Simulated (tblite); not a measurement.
# Geometry relaxation of C₆H₅FSi

System: C₆H₅FSi.
Method: GFN2-xTB geometry optimisation, gas phase (tblite 0.8.0).

It belongs to a series of runs on one base structure; here: constitutional isomer.

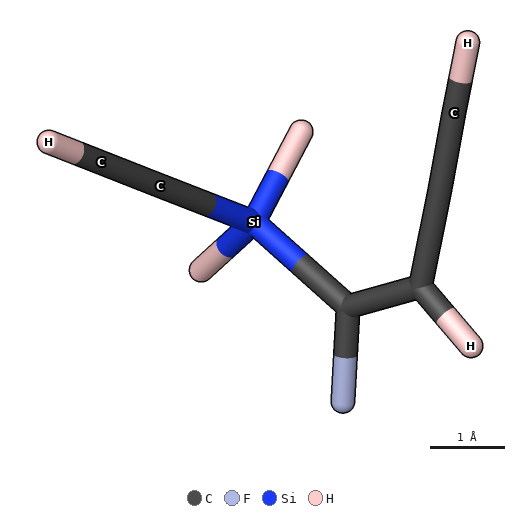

*The starting structure (stick view, seen at a tilt).*

Bond lengths as drawn: C–C 1.19 to 1.43 Å, C–F 1.36 Å, C–H 1.05 to 1.09 Å, C–Si 1.84 to 1.88 Å and H–Si 1.49 Å.

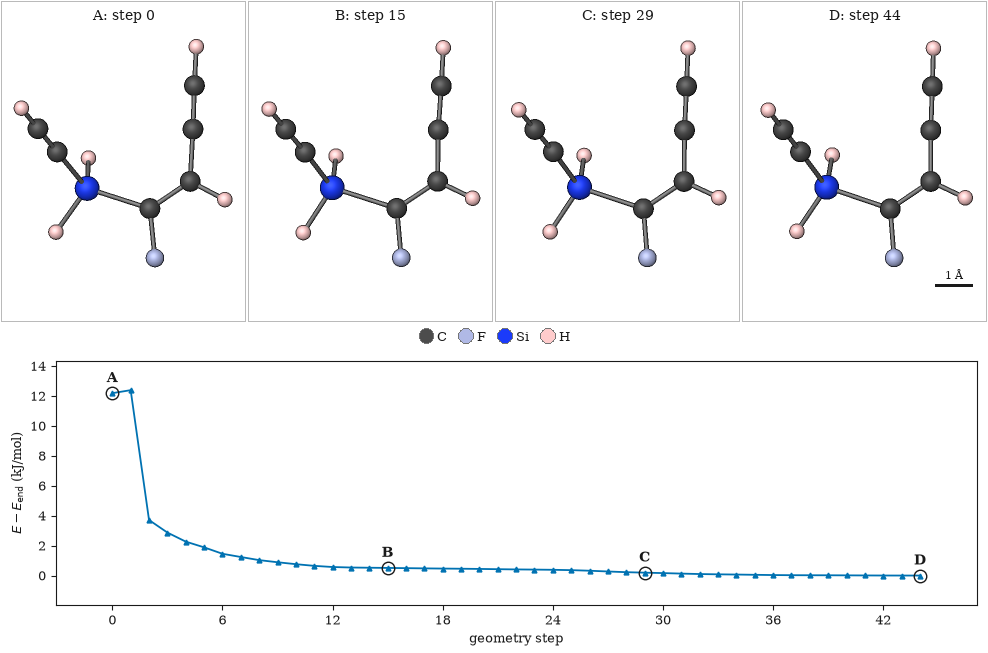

*Frames of the relaxation (ball-and-stick view, seen at a tilt) above the curves, on which the letters mark them (steps are counted from 0).*

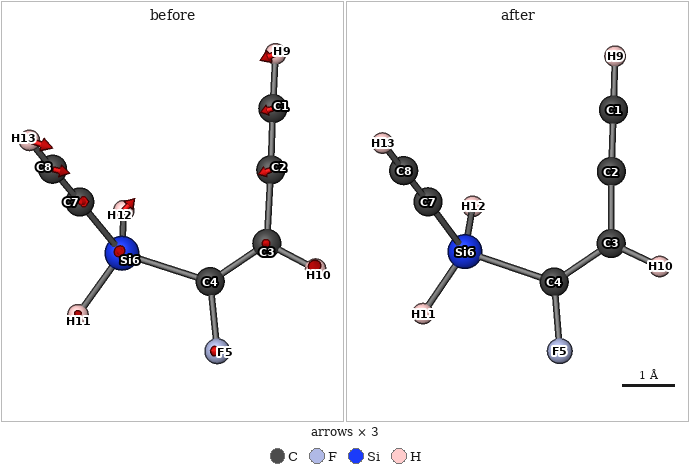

*Before (left) and after (right) the relaxation, at one scale (ball-and-stick view, seen at a tilt). The red arrows give the displacements, magnified 3 times.*

The energy falls by 12.2 kJ/mol in 44 geometry steps. Largest force component: 1.8 eV/Å at the start, 0.006 eV/Å at the end. H13 moves most after the best rigid fit: 0.17 Å. By element the largest moves are H 0.17 Å, C 0.12 Å, Si 0.10 Å, F 0.08 Å. Among the contacts that change: C4–Si6 1.842 → 1.900 Å, Si6–C7 1.884 → 1.849 Å, C2–C3 1.430 → 1.405 Å, Si6–H11 1.489 → 1.464 Å. Among the angles that change: H11–Si6–H12 106.2° → 113.8°, C4–Si6–C7 111.9° → 106.5°, C2–C3–C4 125.7° → 122.0°. (Atoms are counted from 1 in the order of the input.)

The input that produced these results follows, with the program's output.

**Input**
```
{"job": {"kind": "relax", "xc": "GFN2-xTB", "basis": "xTB"}, "charge": 0, "multiplicity": 1}
C     -1.796900     2.018700    -0.494400
C     -1.705000     0.833400    -0.587400
C     -1.571900    -0.587200    -0.680900
C     -0.656500    -1.318300    -0.067200
F     -0.703300    -2.665300    -0.276800
Si     0.674300    -0.755400     1.075600
C      2.027200     0.191000     0.167200
C      2.892800     0.796300    -0.406600
H     -1.892400     3.077300    -0.419200
H     -2.302700    -1.091000    -1.320200
H      1.282900    -1.929200     1.760200
H      0.103000     0.101800     2.150100
H      3.644300     1.328500    -0.918300
```

The first line tells a small driver script what to run in tblite; the rest is the geometry in Å.

Command:
```bash
OMP_NUM_THREADS=1 python <driver script> task.json out
```

**The program's output**
```
step      E/eV     max force
  0    -589.62937    2.073
  1    -589.62729    4.199
  2    -589.71720    0.681
  3    -589.72588    0.438
  4    -589.73216    0.245
  5    -589.73612    0.889
  6    -589.74058    0.374
  7    -589.74281    0.168
  8    -589.74497    0.118
  9    -589.74644    0.152
 10    -589.74778    0.121
 11    -589.74894    0.073
 12    -589.74974    0.058
 13    -589.75009    0.041
 14    -589.75024    0.039
 15    -589.75037    0.035
 16    -589.75053    0.042
 17    -589.75069    0.039
 18    -589.75082    0.029
 19    -589.75093    0.025
 20    -589.75107    0.043
 21    -589.75125    0.047
 22    -589.75141    0.038
 23    -589.75153    0.030
 24    -589.75167    0.039
 25    -589.75191    0.065
 26    -589.75231    0.093
 27    -589.75284    0.091
 28    -589.75332    0.060
 29    -589.75365    0.057
 30    -589.75395    0.063
 31    -589.75430    0.069
 32    -589.75461    0.060
 33    -589.75481    0.039
 34    -589.75496    0.036
 35    -589.75514    0.051
 36    -589.75531    0.047
 37    -589.75541    0.026
 38    -589.75545    0.015
 39    -589.75547    0.015
 40    -589.75552    0.026
 41    -589.75558    0.034
 42    -589.75563    0.026
 43    -589.75565    0.012
 44    -589.75566    0.008
```

**Trajectory as extended XYZ (Å, eV, eV/Å), 17 of the 45 frames kept, from step=0 to step=44**
```
13
Properties=species:S:1:pos:R:3:forces:R:3 step=0 energy=-589.62937
C    -1.7969    2.0187   -0.4944   -0.1290   1.4660   0.1090
C    -1.7050    0.8334   -0.5874    0.4040  -1.8490   0.0380
C    -1.5719   -0.5872   -0.6809   -0.9480   0.8360  -0.6290
C    -0.6565   -1.3183   -0.0672   -0.2300  -0.5150  -0.3490
F    -0.7033   -2.6653   -0.2768   -0.0240   0.0900  -0.0350
Si    0.6743   -0.7554    1.0756    1.5440   0.6240   1.2340
C     2.0272    0.1910    0.1672   -0.6320  -0.3780   0.2730
C     2.8928    0.7963   -0.4066   -0.0200  -0.0010  -0.0310
H    -1.8924    3.0773   -0.4192    0.0260  -0.6020  -0.0670
H    -2.3027   -1.0910   -1.3202    0.1000   0.2200   0.1190
H     1.2829   -1.9292    1.7602   -0.1360   0.1990  -0.3370
H     0.1030    0.1018    2.1501    0.0570  -0.0660  -0.3660
H     3.6443    1.3285   -0.9183   -0.0100  -0.0250   0.0410
13
Properties=species:S:1:pos:R:3:forces:R:3 step=3 energy=-589.72588
C    -1.7973    2.0185   -0.4945   -0.0090   0.0180  -0.0010
C    -1.6957    0.8237   -0.5823    0.1580  -0.2630   0.0680
C    -1.5850   -0.5800   -0.6904   -0.2490   0.1690  -0.1830
C    -0.6634   -1.3164   -0.0759    0.3720  -0.0450   0.2270
F    -0.7051   -2.6651   -0.2794   -0.0220   0.1800  -0.0250
Si    0.7109   -0.7407    1.1074    0.0520   0.0270   0.0950
C     2.0174    0.1864    0.1693   -0.0180   0.0260  -0.0290
C     2.8865    0.7924   -0.4039   -0.1050  -0.0640   0.0460
H    -1.8921    3.0644   -0.4208    0.0030  -0.1570  -0.0220
H    -2.3064   -1.0853   -1.3218   -0.1260   0.1210  -0.0700
H     1.2808   -1.9258    1.7500    0.0620  -0.0780  -0.1100
H     0.1040    0.1027    2.1398   -0.0250   0.1430  -0.0580
H     3.6410    1.3256   -0.9152   -0.0940  -0.0750   0.0620
13
Properties=species:S:1:pos:R:3:forces:R:3 step=6 energy=-589.74058
C    -1.7972    2.0069   -0.4956    0.0200  -0.1730  -0.0090
C    -1.6794    0.8123   -0.5735   -0.0020   0.1530   0.0060
C    -1.5876   -0.5826   -0.6945    0.0760  -0.0760   0.0290
C    -0.6495   -1.3034   -0.0702   -0.1330  -0.0390  -0.1100
F    -0.7061   -2.6483   -0.2820    0.1140   0.0000   0.0500
Si    0.7219   -0.7356    1.1235   -0.1660  -0.0560  -0.0480
C     2.0099    0.1859    0.1694   -0.2730  -0.1690   0.1920
C     2.8772    0.7870   -0.4007    0.2300   0.1660  -0.1610
H    -1.8918    3.0476   -0.4231   -0.0020   0.0460   0.0050
H    -2.3225   -1.0720   -1.3311    0.0860   0.0940   0.0830
H     1.2884   -1.9348    1.7363    0.0690  -0.0780  -0.0420
H     0.1012    0.1201    2.1323   -0.0160   0.1380   0.0240
H     3.6310    1.3174   -0.9087   -0.0020  -0.0050  -0.0190
13
Properties=species:S:1:pos:R:3:forces:R:3 step=8 energy=-589.74497
C    -1.7969    2.0050   -0.4956   -0.0010   0.0610   0.0070
C    -1.6779    0.8122   -0.5732    0.0260  -0.0170   0.0070
C    -1.5858   -0.5833   -0.6942   -0.0060   0.0550  -0.0090
C    -0.6520   -1.3054   -0.0728    0.0150  -0.0360   0.0140
F    -0.7010   -2.6480   -0.2800    0.0700  -0.0950   0.0060
Si    0.7138   -0.7384    1.1224   -0.0330  -0.0020   0.0430
C     2.0066    0.1849    0.1718    0.0160   0.0330  -0.0100
C     2.8769    0.7872   -0.4011   -0.0780  -0.0470   0.0400
H    -1.8917    3.0475   -0.4230    0.0030  -0.0210  -0.0010
H    -2.3201   -1.0673   -1.3285   -0.0060   0.0290  -0.0060
H     1.2918   -1.9387    1.7334    0.0160  -0.0110  -0.0690
H     0.1003    0.1273    2.1329    0.0030   0.0750  -0.0250
H     3.6314    1.3174   -0.9100   -0.0280  -0.0240   0.0020
13
Properties=species:S:1:pos:R:3:forces:R:3 step=11 energy=-589.74894
C    -1.7960    2.0019   -0.4952    0.0090   0.0400   0.0090
C    -1.6669    0.8104   -0.5680    0.0050   0.0120   0.0090
C    -1.5823   -0.5832   -0.6948    0.0200  -0.0360   0.0160
C    -0.6506   -1.3082   -0.0735    0.0220  -0.0510   0.0460
F    -0.6858   -2.6523   -0.2779    0.0130  -0.0440  -0.0190
Si    0.7053   -0.7392    1.1320    0.0360   0.0340  -0.0070
C     1.9965    0.1842    0.1771    0.0020   0.0170   0.0050
C     2.8675    0.7825   -0.3983   -0.0400  -0.0200   0.0180
H    -1.8913    3.0420   -0.4237   -0.0030   0.0730   0.0080
H    -2.3236   -1.0529   -1.3298    0.0000  -0.0280  -0.0340
H     1.3005   -1.9476    1.7154   -0.0360   0.0470  -0.0330
H     0.0988    0.1524    2.1273    0.0150  -0.0100  -0.0290
H     3.6235    1.3106   -0.9085   -0.0440  -0.0330   0.0100
13
Properties=species:S:1:pos:R:3:forces:R:3 step=14 energy=-589.75024
C    -1.7946    2.0047   -0.4941    0.0160  -0.0180   0.0070
C    -1.6645    0.8120   -0.5662    0.0100  -0.0030   0.0200
C    -1.5795   -0.5850   -0.6932    0.0040   0.0010   0.0110
C    -0.6503   -1.3142   -0.0707   -0.0110   0.0070   0.0040
F    -0.6799   -2.6589   -0.2787   -0.0070   0.0210  -0.0130
Si    0.7040   -0.7372    1.1328   -0.0160   0.0010  -0.0110
C     1.9930    0.1849    0.1800   -0.0200   0.0030   0.0090
C     2.8633    0.7808   -0.3971    0.0010   0.0070  -0.0090
H    -1.8913    3.0469   -0.4231    0.0060  -0.0140   0.0010
H    -2.3219   -1.0520   -1.3318    0.0380  -0.0050  -0.0040
H     1.2993   -1.9456    1.7086   -0.0130   0.0070   0.0050
H     0.0997    0.1577    2.1238   -0.0020  -0.0010  -0.0040
H     3.6184    1.3065   -0.9082   -0.0060  -0.0050  -0.0140
13
Properties=species:S:1:pos:R:3:forces:R:3 step=16 energy=-589.75053
C    -1.7927    2.0045   -0.4931    0.0090   0.0120   0.0090
C    -1.6634    0.8117   -0.5640    0.0050  -0.0170   0.0140
C    -1.5786   -0.5855   -0.6917   -0.0120   0.0340  -0.0070
C    -0.6509   -1.3152   -0.0691    0.0000   0.0100  -0.0010
F    -0.6799   -2.6584   -0.2804   -0.0030  -0.0110  -0.0100
Si    0.7027   -0.7364    1.1314   -0.0110  -0.0060   0.0220
C     1.9913    0.1860    0.1809    0.0130   0.0240  -0.0200
C     2.8620    0.7807   -0.3973   -0.0210  -0.0080   0.0030
H    -1.8907    3.0474   -0.4228    0.0110  -0.0410   0.0000
H    -2.3177   -1.0532   -1.3329    0.0200  -0.0010  -0.0100
H     1.2971   -1.9438    1.7081   -0.0030  -0.0070   0.0110
H     0.0998    0.1576    2.1227   -0.0120   0.0100   0.0060
H     3.6167    1.3051   -0.9096    0.0030   0.0020  -0.0180
13
Properties=species:S:1:pos:R:3:forces:R:3 step=19 energy=-589.75093
C    -1.7886    2.0030   -0.4906    0.0040   0.0020   0.0080
C    -1.6598    0.8104   -0.5583   -0.0140   0.0020  -0.0040
C    -1.5772   -0.5849   -0.6902    0.0090  -0.0170  -0.0100
C    -0.6515   -1.3159   -0.0671    0.0090  -0.0120  -0.0030
F    -0.6786   -2.6582   -0.2840    0.0020  -0.0110  -0.0030
Si    0.6996   -0.7354    1.1333    0.0100   0.0040   0.0170
C     1.9868    0.1888    0.1818   -0.0060   0.0020  -0.0060
C     2.8580    0.7804   -0.3983    0.0010   0.0060  -0.0150
H    -1.8884    3.0442   -0.4222    0.0110   0.0210   0.0090
H    -2.3104   -1.0529   -1.3367   -0.0090   0.0040  -0.0210
H     1.2948   -1.9434    1.7066    0.0020  -0.0110   0.0220
H     0.0980    0.1624    2.1213   -0.0170   0.0080   0.0170
H     3.6129    1.3020   -0.9134   -0.0020   0.0020  -0.0130
13
Properties=species:S:1:pos:R:3:forces:R:3 step=22 energy=-589.75141
C    -1.7829    2.0024   -0.4858   -0.0010  -0.0220   0.0040
C    -1.6591    0.8090   -0.5527   -0.0060   0.0090  -0.0200
C    -1.5745   -0.5859   -0.6908    0.0160  -0.0260  -0.0020
C    -0.6510   -1.3187   -0.0656    0.0010  -0.0010  -0.0040
F    -0.6774   -2.6608   -0.2889    0.0180   0.0200   0.0110
Si    0.6979   -0.7337    1.1386    0.0000   0.0050  -0.0180
C     1.9816    0.1931    0.1806   -0.0220  -0.0230   0.0200
C     2.8535    0.7810   -0.4024    0.0040   0.0050  -0.0170
H    -1.8830    3.0437   -0.4194    0.0120   0.0210   0.0160
H    -2.3025   -1.0525   -1.3451   -0.0020   0.0170  -0.0030
H     1.2918   -1.9441    1.7113    0.0000   0.0170   0.0180
H     0.0924    0.1675    2.1235   -0.0010  -0.0170  -0.0030
H     3.6089    1.2996   -0.9211   -0.0200  -0.0050  -0.0020
13
Properties=species:S:1:pos:R:3:forces:R:3 step=25 energy=-589.75191
C    -1.7782    2.0016   -0.4803   -0.0060   0.0260   0.0020
C    -1.6603    0.8077   -0.5521    0.0260  -0.0160  -0.0130
C    -1.5707   -0.5882   -0.6926   -0.0240   0.0580  -0.0170
C    -0.6497   -1.3212   -0.0646    0.0030   0.0280  -0.0060
F    -0.6735   -2.6617   -0.2915    0.0250  -0.0110   0.0110
Si    0.6963   -0.7319    1.1406   -0.0170  -0.0140   0.0130
C     1.9770    0.1951    0.1803    0.0360   0.0100  -0.0170
C     2.8477    0.7809   -0.4078   -0.0450  -0.0310   0.0200
H    -1.8752    3.0453   -0.4135    0.0130  -0.0610   0.0130
H    -2.2952   -1.0508   -1.3536    0.0000  -0.0010   0.0050
H     1.2881   -1.9406    1.7210    0.0030   0.0260   0.0060
H     0.0870    0.1670    2.1258    0.0030  -0.0140  -0.0110
H     3.6023    1.2972   -0.9295   -0.0170   0.0000  -0.0060
13
Properties=species:S:1:pos:R:3:forces:R:3 step=28 energy=-589.75332
C    -1.7627    1.9963   -0.4620    0.0040   0.0340  -0.0100
C    -1.6536    0.8031   -0.5501    0.0590   0.0020   0.0100
C    -1.5594   -0.5902   -0.7015   -0.0290   0.0340  -0.0250
C    -0.6453   -1.3235   -0.0639   -0.0020   0.0150  -0.0190
F    -0.6512   -2.6626   -0.2974   -0.0030  -0.0130  -0.0070
Si    0.6860   -0.7277    1.1517   -0.0160  -0.0060   0.0250
C     1.9589    0.1986    0.1823    0.0410   0.0020  -0.0160
C     2.8214    0.7765   -0.4247   -0.0220  -0.0230   0.0200
H    -1.8469    3.0396   -0.3906   -0.0090  -0.0180   0.0200
H    -2.2723   -1.0405   -1.3817   -0.0100  -0.0580   0.0030
H     1.2796   -1.9258    1.7489    0.0130   0.0040   0.0000
H     0.0688    0.1708    2.1289   -0.0140   0.0160   0.0130
H     3.5724    1.2859   -0.9577   -0.0120   0.0100  -0.0140
13
Properties=species:S:1:pos:R:3:forces:R:3 step=30 energy=-589.75395
C    -1.7556    1.9946   -0.4552    0.0120  -0.0140  -0.0150
C    -1.6458    0.8019   -0.5482    0.0280   0.0240  -0.0030
C    -1.5559   -0.5898   -0.7067    0.0180  -0.0420  -0.0060
C    -0.6439   -1.3232   -0.0653   -0.0010  -0.0110  -0.0150
F    -0.6414   -2.6629   -0.3003   -0.0220   0.0190  -0.0120
Si    0.6804   -0.7261    1.1583   -0.0020   0.0160  -0.0090
C     1.9517    0.1987    0.1837   -0.0170  -0.0370   0.0300
C     2.8098    0.7738   -0.4313    0.0320   0.0130  -0.0150
H    -1.8357    3.0360   -0.3794   -0.0160   0.0550   0.0270
H    -2.2636   -1.0391   -1.3933   -0.0080  -0.0430   0.0080
H     1.2775   -1.9198    1.7595    0.0100  -0.0040   0.0020
H     0.0601    0.1749    2.1306   -0.0170   0.0170   0.0170
H     3.5581    1.2813   -0.9701   -0.0170   0.0070  -0.0100
13
Properties=species:S:1:pos:R:3:forces:R:3 step=33 energy=-589.75481
C    -1.7464    1.9947   -0.4495    0.0160  -0.0130  -0.0080
C    -1.6344    0.8023   -0.5492   -0.0250   0.0000  -0.0300
C    -1.5510   -0.5909   -0.7149    0.0330  -0.0060   0.0060
C    -0.6415   -1.3235   -0.0687    0.0140  -0.0080   0.0060
F    -0.6338   -2.6624   -0.3048   -0.0260   0.0020  -0.0100
Si    0.6736   -0.7229    1.1644    0.0050   0.0070   0.0010
C     1.9469    0.1956    0.1863    0.0000  -0.0090   0.0130
C     2.7981    0.7703   -0.4389    0.0060   0.0020   0.0000
H    -1.8245    3.0369   -0.3618   -0.0070  -0.0050   0.0160
H    -2.2545   -1.0450   -1.4043    0.0110   0.0180   0.0270
H     1.2754   -1.9108    1.7747   -0.0060   0.0020  -0.0090
H     0.0480    0.1779    2.1353   -0.0090   0.0060  -0.0060
H     3.5398    1.2783   -0.9865   -0.0120   0.0020  -0.0060
13
Properties=species:S:1:pos:R:3:forces:R:3 step=36 energy=-589.75531
C    -1.7380    1.9939   -0.4465    0.0050   0.0260   0.0030
C    -1.6316    0.8017   -0.5539    0.0040  -0.0160  -0.0070
C    -1.5433   -0.5917   -0.7187   -0.0130   0.0440  -0.0050
C    -0.6376   -1.3252   -0.0692    0.0090   0.0100   0.0020
F    -0.6333   -2.6626   -0.3094   -0.0050  -0.0230   0.0070
Si    0.6702   -0.7200    1.1686    0.0000  -0.0130   0.0180
C     1.9445    0.1937    0.1891    0.0340   0.0270  -0.0170
C     2.7910    0.7682   -0.4433   -0.0280  -0.0150   0.0190
H    -1.8184    3.0361   -0.3489   -0.0040  -0.0450   0.0000
H    -2.2463   -1.0458   -1.4077    0.0050   0.0040   0.0050
H     1.2725   -1.9050    1.7830   -0.0030  -0.0060  -0.0020
H     0.0392    0.1805    2.1370   -0.0040   0.0020  -0.0170
H     3.5269    1.2765   -0.9978   -0.0010   0.0030  -0.0060
13
Properties=species:S:1:pos:R:3:forces:R:3 step=38 energy=-589.75545
C    -1.7340    1.9931   -0.4448    0.0030   0.0030   0.0030
C    -1.6292    0.8013   -0.5551    0.0080   0.0020   0.0010
C    -1.5402   -0.5909   -0.7205   -0.0030   0.0010  -0.0010
C    -0.6360   -1.3253   -0.0696    0.0000   0.0010  -0.0020
F    -0.6322   -2.6630   -0.3109   -0.0020  -0.0020   0.0140
Si    0.6686   -0.7192    1.1717    0.0050  -0.0070  -0.0030
C     1.9428    0.1936    0.1906    0.0040   0.0070   0.0060
C     2.7869    0.7673   -0.4451   -0.0020   0.0040  -0.0010
H    -1.8156    3.0337   -0.3435   -0.0060   0.0020   0.0010
H    -2.2425   -1.0449   -1.4098    0.0000  -0.0020  -0.0060
H     1.2715   -1.9035    1.7858   -0.0020  -0.0100   0.0050
H     0.0350    0.1832    2.1365   -0.0020  -0.0010  -0.0150
H     3.5207    1.2752   -1.0029   -0.0010   0.0010  -0.0040
13
Properties=species:S:1:pos:R:3:forces:R:3 step=41 energy=-589.75558
C    -1.7309    1.9932   -0.4432    0.0000  -0.0210   0.0000
C    -1.6260    0.8016   -0.5560   -0.0010   0.0120   0.0000
C    -1.5389   -0.5903   -0.7219    0.0180  -0.0290   0.0010
C    -0.6349   -1.3250   -0.0703   -0.0040  -0.0090   0.0020
F    -0.6324   -2.6638   -0.3087   -0.0060   0.0130   0.0070
Si    0.6687   -0.7204    1.1729    0.0050   0.0030  -0.0140
C     1.9427    0.1948    0.1931   -0.0170  -0.0140   0.0180
C     2.7842    0.7676   -0.4465    0.0170   0.0150  -0.0140
H    -1.8155    3.0327   -0.3399   -0.0030   0.0280   0.0030
H    -2.2405   -1.0447   -1.4118    0.0000   0.0050  -0.0010
H     1.2704   -1.9048    1.7885   -0.0050  -0.0040   0.0030
H     0.0319    0.1847    2.1328   -0.0020  -0.0020  -0.0050
H     3.5167    1.2748   -1.0068   -0.0020   0.0020  -0.0010
13
Properties=species:S:1:pos:R:3:forces:R:3 step=44 energy=-589.75566
C    -1.7288    1.9935   -0.4421   -0.0060   0.0000   0.0020
C    -1.6244    0.8020   -0.5574    0.0060  -0.0020   0.0030
C    -1.5367   -0.5906   -0.7229    0.0040   0.0030  -0.0040
C    -0.6341   -1.3256   -0.0703   -0.0020  -0.0020   0.0030
F    -0.6342   -2.6643   -0.3063   -0.0030  -0.0040   0.0020
Si    0.6695   -0.7214    1.1726   -0.0010   0.0010   0.0010
C     1.9436    0.1956    0.1953    0.0040  -0.0040  -0.0050
C     2.7830    0.7685   -0.4475    0.0000   0.0000   0.0010
H    -1.8161    3.0334   -0.3371    0.0020  -0.0040  -0.0020
H    -2.2387   -1.0446   -1.4127    0.0010   0.0040   0.0000
H     1.2686   -1.9059    1.7909   -0.0040   0.0010  -0.0010
H     0.0297    0.1846    2.1295    0.0000   0.0000   0.0010
H     3.5142    1.2753   -1.0097   -0.0010   0.0050   0.0000
```

**Key numbers**

| quantity | value |
| --- | --- |
| outcome | converged |
| total energy | −589.7557 eV |
| hardware | 1 CPU thread, shared host |
| wall time | 0.65 s |
| peak memory | 0.18 GiB |

Hardware used: one thread of Intel Xeon at 2.7 GHz. The machine was shared with other jobs.
